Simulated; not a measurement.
**Cs2Hg6Ge (element-swapped structure): how the settings move a single-point run**

How sensitive is a single-point run of Cs2Hg6Ge (element-swapped structure) to its settings? A reference run comes first, then four runs with altered input.

Method: reference: DFT r2SCAN, plane waves, PAW, scalar-relativistic, no spin polarisation.

## Step 1: Starting point

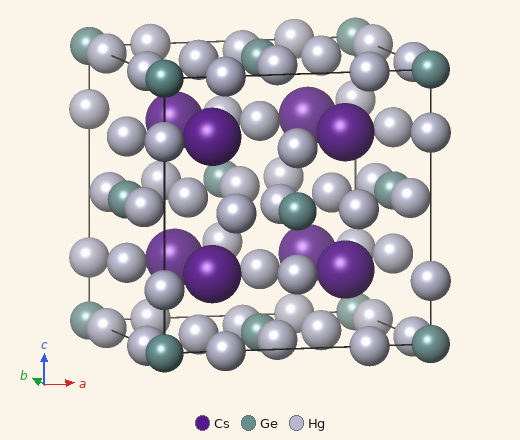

Start, viewed slightly off an axis; caesium purple, germanium teal, mercury light grey. Atoms on the faces are drawn again on the opposite ones. The cell drawn here is the conventional one.

Coordinates:

```xyz
9
Lattice="0.0000 5.1387 5.1387 5.1387 0.0000 5.1387 5.1387 5.1387 0.0000" Properties=species:S:1:pos:R:3 pbc="T T T"
Cs    2.5693    2.5693    2.5693
Cs    7.7080    7.7080    7.7080
Ge    0.0000    0.0000    0.0000
Hg    2.3638    5.1387    5.1387
Hg    5.1387    2.3638    5.1387
Hg    7.9135    5.1387    5.1387
Hg    5.1387    7.9135    5.1387
Hg    5.1387    5.1387    2.3638
Hg    5.1387    5.1387    7.9135
```

## Step 2: Baseline

input.yaml

```yaml
crystal:
  lattice:
    - [0.0, 5.138654, 5.138654]
    - [5.138654, 0.0, 5.138654]
    - [5.138654, 5.138654, 0.0]
  atoms:
    - { symbol: Cs, position: [0.25, 0.25, 0.25] }
    - { symbol: Cs, position: [0.75, 0.75, 0.75] }
    - { symbol: Ge, position: [0.0, 0.0, 0.0] }
    - { symbol: Hg, position: [0.77, 0.23, 0.23] }
    - { symbol: Hg, position: [0.23, 0.77, 0.23] }
    - { symbol: Hg, position: [0.23, 0.77, 0.77] }
    - { symbol: Hg, position: [0.77, 0.23, 0.77] }
    - { symbol: Hg, position: [0.23, 0.23, 0.77] }
    - { symbol: Hg, position: [0.77, 0.77, 0.23] }
  symmetry: { tolerance: 0.0003 }
kpoints:
  mp_grid: { grid: [3, 3, 3], shift: [0, 0, 0] }
magnetization:
  spin_polarized: false
scf:
  occupations: { method: fermi_dirac }
hamiltonian:
  pseudopotentials: { kind: paw }
  xc: r2scan
basis:
  ecutwfc: 500
output:
  forces: true
  stress: true
  eigenvalues: true
```

Command:

```bash
> dft run input.yaml --threads 1 --pin off --max-ram 2560MiB --backend cpu --events-out ev --progress --plain --runs-dir out
```

What it wrote, cut to the lines that bear on the results:

```text
Warning: RAYON_NUM_THREADS=1 ignored (pool sized by the plan → 1); use --threads N
[...]
Pseudopotentials: kind: paw
Pseudopotential: Cs, paw, valence charge 9, recommended cutoff 500 eV (meta_gga), Cs.paw
Pseudopotential: Ge, paw, valence charge 14, recommended cutoff 500 eV (meta_gga), Ge.paw
Pseudopotential: Hg, paw, valence charge 20, recommended cutoff 500 eV (meta_gga), Hg.paw
Functional definition: r2SCAN
[...]
Crystal: 9 atoms, lattice volume = 271.380 Å³
Basis set: ecut = 500 eV, 6855 PW (Γ), exchange–correlation on 216×216×216 points (64 copies of the dense FFT grid, shifted against one another)
Bands: 92, of which v1, the nominal top of the filled ones, is band 76 counted from 1 (75 counted from 0)
Symmetry: 48 space group operations
Space group: Fm-3m (ITA 225), of the structure as read, at distance tolerance 1.9e-3 Å
k-points: 4 of 27
[...]
SCF iter   1: F=—  HF=-98637.842470 eV  |F-HF|=—  |Δ(HF+E_count)|=         —  Δρ=7.16e-3  dr2=1.71e-1  dr2_τ=4.77e-2  ethr=1.77e-3  ⟨swp⟩=6.5  Hψ=1465  notcnv=0  defer=6
[...]
SCF iter   8: F=-98637.876515 eV  HF=-98637.876515 eV  |F-HF|=4.47e-8  |Δ(HF+E_count)|=   1.95e-7  Δρ=5.01e-6  dr2=9.03e-8  dr2_τ=7.89e-9  ethr=6.58e-11  ⟨swp⟩=12.2  Hψ=2001  notcnv=0
[...]
SCF converged after 8 iterations
Free energy (F): -98637.876515 eV
[...]
E sigma→0 (E₀):  -98637.789709 eV
Entropy (-TS):   -0.173612 eV (-19.290 meV/atom)
Fermi energy:    11.014361 eV
[...]
--- Forces (eV/Å), atoms counted from 1 ---
  atom   1  Cs     0.00000000    -0.00000000     0.00000000
  atom   2  Cs    -0.00000000    -0.00000000     0.00000000
  atom   3  Ge     0.00000000    -0.00000000     0.00000000
  atom   4  Hg     3.97656068    -0.00000000    -0.00000000
  atom   5  Hg     0.00000000     3.97656068     0.00000000
  atom   6  Hg    -3.97656068     0.00000000    -0.00000000
  atom   7  Hg    -0.00000000    -3.97656068     0.00000000
  atom   8  Hg    -0.00000000    -0.00000000     3.97656068
[...]
--- Stress (GPa, compression-positive) ---
       11.393269      -0.000000      -0.000000
       -0.000000      11.393269       0.000000
       -0.000000       0.000000      11.393269
  P = ⅓ Tr σ = 11.3933 GPa (113.933 kbar)
--- Band table (eV) ---
[...]
```

Run time: 18 s. Hardware: 1 thread of an x86-64 CPU, shared host; peak memory 1.4 GiB.

## Step 3: Changed: mp_grid.grid [2, 2, 2], mp_grid.shift [0.5, 0.5, 0.5], occupations.method cold, occupations.width 0.3

input.yaml, as its differences from that of step 2:

```diff
@@ -17,3 +17,3 @@
 kpoints:
-  mp_grid: { grid: [3, 3, 3], shift: [0, 0, 0] }
+  mp_grid: { grid: [2, 2, 2], shift: [0.5, 0.5, 0.5] }
 magnetization:
@@ -21,3 +21,3 @@
 scf:
-  occupations: { method: fermi_dirac }
+  occupations: { method: cold, width: 0.3 }
 hamiltonian:
```

Command:

```bash
> dft run input.yaml --threads 1 --pin off --max-ram 2560MiB --backend cpu --events-out ev --progress --plain --runs-dir out
```

What it wrote, cut to the lines that bear on the results:

```text
Warning: crystal.symmetry: narrowed to the stabiliser of the k-point mesh — unitary ops 48 → 12; excluded 36 operations that carry a point of the 2×2×2 mesh (shift [0.5, 0.5, 0.5]) off the mesh (the run samples exactly the mesh kpoints.mp_grid names, as under crystal.symmetry.detect: [...]
Warning: RAYON_NUM_THREADS=1 ignored (pool sized by the plan → 1); use --threads N
[...]
Pseudopotentials: kind: paw
Pseudopotential: Cs, paw, valence charge 9, recommended cutoff 500 eV (meta_gga), Cs.paw
Pseudopotential: Ge, paw, valence charge 14, recommended cutoff 500 eV (meta_gga), Ge.paw
Pseudopotential: Hg, paw, valence charge 20, recommended cutoff 500 eV (meta_gga), Hg.paw
Functional definition: r2SCAN
[...]
Crystal: 9 atoms, lattice volume = 271.380 Å³
Basis set: ecut = 500 eV, 6855 PW (Γ), exchange–correlation on 216×216×216 points (64 copies of the dense FFT grid, shifted against one another)
Bands: 92, of which v1, the nominal top of the filled ones, is band 76 counted from 1 (75 counted from 0)
Symmetry: 12 space group operations
[...]
Free energy (F): -98637.990831 eV
[...]
E sigma→0 (E₀):  -98637.989952 eV
Entropy (-TS):   -0.002635 eV (-0.293 meV/atom)
Fermi energy:    11.199955 eV
Step filling:    the computed levels leave a gap of 0.1616 eV = 0.5 smearing widths at the electron count; against every level under it full and every level over it empty, smearing changes F+E_penalty+E_count by -20.675 meV and its σ→0 estimate by -19.796 meV
[...]
--- Forces (eV/Å), atoms counted from 1 ---
  atom   1  Cs     0.06352489     0.06352489     0.06352489
  atom   2  Cs    -0.06352489    -0.06352489    -0.06352489
  atom   3  Ge     0.00000000     0.00000000     0.00000000
  atom   4  Hg     3.88203170    -0.04578640    -0.04578640
  atom   5  Hg    -0.04578640     3.88203170    -0.04578640
  atom   6  Hg    -3.88203170     0.04578640     0.04578640
  atom   7  Hg     0.04578640    -3.88203170     0.04578640
  atom   8  Hg    -0.04578640    -0.04578640     3.88203170
[...]
--- Stress (GPa, compression-positive) ---
       10.831917       1.575155       1.575155
        1.575155      10.831917       1.575155
        1.575155       1.575155      10.831917
  P = ⅓ Tr σ = 10.8319 GPa (108.319 kbar)
--- Band table (eV) ---
[...]
```

It took 13 s on 1 thread of an x86-64 CPU, shared host; peak memory 1.3 GiB.

Changing the k-point mesh and smearing moves the energy by -22.2 meV/atom (σ→0 values), and the pressure goes from 11.4 to 10.8 GPa, a gap of 0.16 eV opens on the mesh and the largest force goes from 3.98 to 3.88 eV/Å. More than one kind of setting changed, and this run alone doesn't tell their shares apart. A gap read on a mesh depends on which points the mesh holds, and a coarse mesh shifts the density too. These settings are too coarse to quote as the system's properties.

## Step 4: Changed: occupations.method gaussian, occupations.width 0.025, chi_scale 0.3, dispersion d4

input.yaml, as its differences from that of step 2:

```diff
@@ -21,3 +21,4 @@
 scf:
-  occupations: { method: fermi_dirac }
+  occupations: { method: gaussian, width: 0.025 }
+  initial_density: { chi_scale: 0.3 }
 hamiltonian:
@@ -25,2 +26,3 @@
   xc: r2scan
+  dispersion: d4
 basis:
@@ -31 +33,5 @@
   eigenvalues: true
+  write_density: true
+  write_potential: true
+  elf: true
+  volumetric_format: npy
```

Command:

```bash
> dft run input.yaml --threads 1 --pin off --max-ram 2560MiB --backend cpu --events-out ev --progress --plain --runs-dir out
```

What it wrote:

```text
Warning: RAYON_NUM_THREADS=1 ignored (pool sized by the plan → 1); use --threads N
Engine: dft, x86_64-unknown-linux-gnu
Pseudopotentials: kind: paw
Pseudopotential: Cs, paw, valence charge 9, recommended cutoff 500 eV (meta_gga), Cs.paw
Pseudopotential: Ge, paw, valence charge 14, recommended cutoff 500 eV (meta_gga), Ge.paw
Pseudopotential: Hg, paw, valence charge 20, recommended cutoff 500 eV (meta_gga), Hg.paw
Functional definition: r2SCAN
  parameter k0 = 0.174
  parameter k1 = 0.065
  parameter a1 = 4.9479
  exchange = r2scan_x(k0 = k0, k1 = k1, a1 = a1)
  correlation = r2scan_c
Crystal: 9 atoms, lattice volume = 271.380 Å³
Basis set: ecut = 500 eV, 6855 PW (Γ), exchange–correlation on 216×216×216 points (64 copies of the dense FFT grid, shifted against one another)
Bands: 92, of which v1, the nominal top of the filled ones, is band 76 counted from 1 (75 counted from 0)
Symmetry: 48 space group operations
Space group: Fm-3m (ITA 225), of the structure as read, at distance tolerance 1.9e-3 Å
k-points: 4 of 27
Non-local potential: Cs, projectors of the file, l = 0: 3, l = 1: 2, l = 2: 2, l = 3: 2
Non-local potential: Ge, projectors of the file, l = 0: 2, l = 1: 2, l = 2: 3, l = 3: 1
Non-local potential: Hg, projectors of the file, l = 0: 3, l = 1: 2, l = 2: 2, l = 3: 1
PAW form: soft (Blöchl's): semilocal exchange-correlation on the pseudo side does not see the compensation charge
PAW frozen core: Cs, regenerated for the run's functional (the file was generated under x = pbe(κ = 0.804, μ = 0.2195149727645171), c = pbe(β = 0.06672455060314922))
PAW frozen core: Ge, regenerated for the run's functional (the file was generated under x = pbe(κ = 0.804, μ = 0.2195149727645171), c = pbe(β = 0.06672455060314922))
PAW frozen core: Hg, regenerated for the run's functional (the file was generated under x = pbe(κ = 0.804, μ = 0.2195149727645171), c = pbe(β = 0.06672455060314922))
PAW one-centre angular grid: Cs, 302 points (default); XC on 160 Gauss nodes
PAW one-centre angular grid: Ge, 590 points (default); XC on 160 Gauss nodes
PAW one-centre angular grid: Hg, 590 points (default); XC on 160 Gauss nodes
Initial density: superposition of atomic densities (chi_scale 0.3, normalization cell, long waves kept (reshape's long-wave potential 0.00 eV rms))
Initial wavefunctions: pseudopotential atomic-orbital guess
Functional: x = r2scan, c = r2scan; τ floored in thin density (d = 2e-4 eV/Å³)
SCF iter   1: F=—  HF=-98659.919121 eV  |F-HF|=—  |Δ(HF+E_count)|=         —  Δρ=9.32e-2  dr2=7.32e1  dr2_τ=1.45e0  ethr=3.10e-3  ⟨swp⟩=8.5  Hψ=1636  notcnv=0
preconditioner: auto → LDOS  [insulator: Δε(μ)=0.068 eV  Ē_g=10.167 eV  σ=0.025 eV  W_gap=0.79  n_scr=64 (ndim 8)  ℏωp=22.5 eV  f_vac=0.038  D(μ)=26.26/eV (n_scr^D=330)  ε∞_Penn≈5.9  β→1.0]
SCF iter   2: F=—  HF=-98646.090644 eV  |F-HF|=—  |Δ(HF+E_count)|=    1.38e1  Δρ=9.93e-2  dr2=3.16e1  dr2_τ=1.11e1  ethr=3.10e-3  ⟨swp⟩=4.0  Hψ=959  notcnv=0  defer=37
SCF iter   3: F=—  HF=-98638.351877 eV  |F-HF|=—  |Δ(HF+E_count)|=    7.74e0  Δρ=2.65e-2  dr2=6.06e0  dr2_τ=8.76e-1  ethr=3.10e-3  ⟨swp⟩=4.2  Hψ=894  notcnv=0  defer=36
SCF iter   4: F=—  HF=-98638.669601 eV  |F-HF|=—  |Δ(HF+E_count)|=   3.18e-1  Δρ=1.27e-2  dr2=1.08e0  dr2_τ=2.41e-2  ethr=3.10e-3  ⟨swp⟩=3.2  Hψ=654  notcnv=0  defer=38
SCF iter   5: F=—  HF=-98638.673604 eV  |F-HF|=—  |Δ(HF+E_count)|=   4.00e-3  Δρ=3.86e-3  dr2=6.23e-2  dr2_τ=5.70e-3  ethr=7.14e-4  ⟨swp⟩=3.8  Hψ=574  notcnv=0  defer=38
SCF iter   6: F=—  HF=-98638.686297 eV  |F-HF|=—  |Δ(HF+E_count)|=   1.27e-2  Δρ=1.51e-3  dr2=7.87e-3  dr2_τ=1.22e-3  ethr=4.10e-5  ⟨swp⟩=6.5  Hψ=845  notcnv=0  defer=38
SCF iter   7: F=—  HF=-98638.686139 eV  |F-HF|=—  |Δ(HF+E_count)|=   1.58e-4  Δρ=3.97e-4  dr2=5.59e-4  dr2_τ=3.52e-5  ethr=5.18e-6  ⟨swp⟩=2.0  Hψ=586  notcnv=0  defer=38
SCF iter   8: F=—  HF=-98638.686463 eV  |F-HF|=—  |Δ(HF+E_count)|=   3.24e-4  Δρ=1.80e-4  dr2=1.29e-4  dr2_τ=1.55e-6  ethr=3.67e-7  ⟨swp⟩=2.5  Hψ=543  notcnv=0  defer=38
SCF iter   9: F=—  HF=-98638.686435 eV  |F-HF|=—  |Δ(HF+E_count)|=   2.84e-5  Δρ=4.08e-5  dr2=6.24e-6  dr2_τ=3.02e-7  ethr=8.47e-8  ⟨swp⟩=2.5  Hψ=542  notcnv=0  defer=38
SCF iter  10: F=—  HF=-98638.686338 eV  |F-HF|=—  |Δ(HF+E_count)|=   9.64e-5  Δρ=1.08e-5  dr2=6.06e-7  dr2_τ=1.95e-8  ethr=4.11e-9  ⟨swp⟩=2.0  Hψ=559  notcnv=0  defer=38
SCF iter  11: F=-98638.686339 eV  HF=-98638.686339 eV  |F-HF|=1.98e-9  |Δ(HF+E_count)|=   2.94e-7  Δρ=2.48e-6  dr2=3.99e-8  dr2_τ=6.69e-10  ethr=6.58e-11  ⟨swp⟩=20.5  Hψ=3174  notcnv=0
SCF 1 converged in 11 iterations: F = -98638.686339 eV  dr2 = 3.99e-8
SCF converged after 11 iterations
Free energy (F): -98638.686339 eV
Harris-Foulkes:  -98638.686339 eV  (|F-HF|=1.98e-9)
Internal energy: -98638.683930 eV  (E = F + TS)
E sigma→0 (E₀):  -98638.685134 eV
Entropy (-TS):   -0.002409 eV (-0.268 meV/atom)
Fermi energy:    11.041925 eV
--- Per-component energies (eV) ---
  E_band       = -3153.629226
  E_kinetic    = 4049.245609
  E_local      = -24591.059082  (includes V_loc(G=0)·N_el)
  E_nonlocal   = 917.001623
  E_hartree    = 10783.924235
  E_xc         = -1655.032374
  E_vxc        = -2101.446190  (∫ρ·V_xc dr)
  E_paw        = -72050.819575  (= ΣΔE_a)
  E_vpaw       = -3135.648205  (= ΣTr[D̂ρ^β])
  E_aug_tail   = 0.002324  (compensation charges beyond the density's cutoff)
  E_vtau       = 140.421733  (kinetic-family band-sum trace: ∫τ·v_τ [+ j·A + Jᵃ·Aᵃ] dr)
  E_ewald      = -16089.164351
  E_disp       = -0.902765  (pairwise vdW)
  E_core_change = -1.879574  (= ΣΔE_core)
  E_smearing   = -0.002409  (= −TS)
  E_closure    = 0.000000  (closes the sum)
  Σ components = -98638.686339   (vs F -98638.686339, Δ=0.00e0)
--- Forces (eV/Å), atoms counted from 1 ---
  atom   1  Cs     0.00000000     0.00000000    -0.00000000
  atom   2  Cs     0.00000000     0.00000000    -0.00000000
  atom   3  Ge     0.00000000    -0.00000000    -0.00000000
  atom   4  Hg     3.98851981     0.00000000    -0.00000000
  atom   5  Hg     0.00000000     3.98851981    -0.00000000
  atom   6  Hg    -3.98851981     0.00000000    -0.00000000
  atom   7  Hg    -0.00000000    -3.98851981     0.00000000
  atom   8  Hg     0.00000000     0.00000000     3.98851981
  atom   9  Hg     0.00000000    -0.00000000    -3.98851981
  max |Σ_I F_I| component: 1.78e-15 eV/Å
--- Stress (GPa, compression-positive) ---
       10.857455      -0.000000       0.000000
        0.000000      10.857455       0.000000
        0.000000       0.000000      10.857455
  P = ⅓ Tr σ = 10.8575 GPa (108.575 kbar)
--- Band table (eV) ---
  k-point 0: bands = ["-107.0931", "-107.0929", "-107.0929", "-107.0929", "-107.0927", "-107.0927", "-54.9624", "-54.9538", "-54.9538", "-54.9538", "-54.9496", "-54.9496", "-54.9046", "-54.9046", "-54.9046", "-54.9010", "-54.9010", "-54.9010", "-54.9004", "-54.9004", "-54.9004", "-54.8973", "-54.8973", "-54.8973", "-15.1952", "-15.1952", "-15.1063", "-15.1063", "-15.1063", "-12.4081", "-12.3866", "-2.1583", "0.8577", "0.8577", "0.8577", "1.0001", "1.0001", "1.0001", "1.5894", "1.5894", "1.5894", "2.4260", "2.4260", "2.4260", "2.7671", "2.7671", "2.7998", "2.8546", "2.8546", "2.8546", "2.9529", "2.9529", "2.9529", "3.1469", "3.1469", "3.1537", "3.1537", "3.1537", "3.2130", "3.2618", "3.2618", "3.5281", "3.5281", "3.5281", "3.5561", "3.5991", "3.5991", "3.5991", "5.9940", "5.9940", "5.9940", "7.1591", "8.2319", "8.2319", "10.5079", "10.5079", "10.5079", "11.4232", "11.4232", "11.4232", "15.2364", "15.3155", "15.3155", "15.3155", "15.7193", "15.7193", "16.0968", "16.0968", "16.0968", "16.3006", "16.3006", "16.3006"]
  k-point 1: bands = ["-107.0931", "-107.0929", "-107.0929", "-107.0929", "-107.0927", "-107.0927", "-54.9620", "-54.9541", "-54.9535", "-54.9535", "-54.9498", "-54.9498", "-54.9044", "-54.9044", "-54.9044", "-54.9012", "-54.9010", "-54.9010", "-54.9005", "-54.9005", "-54.9002", "-54.8975", "-54.8975", "-54.8974", "-15.1952", "-15.1952", "-15.1063", "-15.1063", "-15.1063", "-12.4012", "-12.3904", "-2.1465", "0.6859", "0.7763", "0.8273", "0.8273", "0.9003", "0.9003", "1.5967", "1.6817", "1.6817", "2.5009", "2.5009", "2.5058", "2.8350", "2.8350", "2.8850", "2.8893", "2.8893", "2.9495", "3.0181", "3.0181", "3.0434", "3.1172", "3.1172", "3.1380", "3.2105", "3.2105", "3.2756", "3.2756", "3.4230", "3.4230", "3.4566", "3.4938", "3.4938", "3.5326", "3.5767", "3.6747", "5.3947", "6.0363", "6.0363", "7.7704", "7.7704", "8.3699", "9.6371", "11.2079", "11.6277", "11.6277", "11.9843", "11.9843", "13.0938", "13.0938", "13.7290", "15.3234", "15.3234", "15.8339", "15.8339", "15.9559", "16.2786", "16.4387", "16.4387", "17.2460"]
  k-point 2: bands = ["-107.0931", "-107.0929", "-107.0929", "-107.0929", "-107.0927", "-107.0927", "-54.9619", "-54.9537", "-54.9537", "-54.9537", "-54.9501", "-54.9496", "-54.9046", "-54.9042", "-54.9042", "-54.9011", "-54.9010", "-54.9010", "-54.9005", "-54.9005", "-54.9004", "-54.8976", "-54.8976", "-54.8973", "-15.1952", "-15.1952", "-15.1063", "-15.1063", "-15.1063", "-12.4006", "-12.3899", "-2.1439", "0.6562", "0.6937", "0.6937", "0.8320", "0.9253", "0.9253", "1.6733", "1.6748", "1.6748", "2.4536", "2.5854", "2.5854", "2.8693", "2.8693", "2.8841", "2.8991", "2.9495", "2.9601", "3.0004", "3.0461", "3.0461", "3.0618", "3.1287", "3.1493", "3.2705", "3.2805", "3.2805", "3.3231", "3.3966", "3.4202", "3.4202", "3.4591", "3.4591", "3.4788", "3.5991", "3.7077", "5.2231", "6.0447", "6.0447", "6.8511", "8.4059", "9.1076", "10.2388", "10.7756", "10.7756", "11.8662", "12.0557", "12.0557", "12.6828", "13.9673", "14.2326", "14.2326", "15.0503", "15.0503", "15.5908", "15.7715", "15.7715", "16.2922", "16.4254", "16.4343"]
  k-point 3: bands = ["-107.0931", "-107.0929", "-107.0929", "-107.0929", "-107.0927", "-107.0927", "-54.9618", "-54.9539", "-54.9537", "-54.9535", "-54.9500", "-54.9498", "-54.9044", "-54.9042", "-54.9042", "-54.9011", "-54.9010", "-54.9009", "-54.9005", "-54.9004", "-54.9003", "-54.8977", "-54.8976", "-54.8975", "-15.1952", "-15.1952", "-15.1063", "-15.1063", "-15.1063", "-12.3947", "-12.3947", "-2.1397", "0.6054", "0.6634", "0.7274", "0.7805", "0.8639", "0.8883", "1.6618", "1.7004", "1.7231", "2.5147", "2.5817", "2.5916", "2.8467", "2.9030", "2.9046", "2.9111", "2.9720", "2.9773", "3.0573", "3.0813", "3.0864", "3.1197", "3.1202", "3.1813", "3.2240", "3.2331", "3.3095", "3.3340", "3.3617", "3.3761", "3.4030", "3.4300", "3.4511", "3.4634", "3.5319", "3.8706", "5.4925", "5.6062", "6.0596", "6.9785", "7.8444", "9.5050", "10.6738", "10.9339", "11.0664", "11.7225", "12.1479", "12.3508", "12.9271", "13.0612", "13.8165", "13.8294", "14.3905", "14.5947", "15.3435", "15.3976", "15.7714", "15.8038", "16.8015", "16.8484"]
```

It took 27 s on 1 thread of an x86-64 CPU, shared host; peak memory 1.3 GiB.

The energy moves by -99.5 meV/atom, nearly all of it the dispersion term itself (-100.3 meV/atom); that offset belongs to the model and is no gain or loss of stability; the pressure goes from 11.4 to 10.9 GPa.

(Continued in part 2 of 2.)
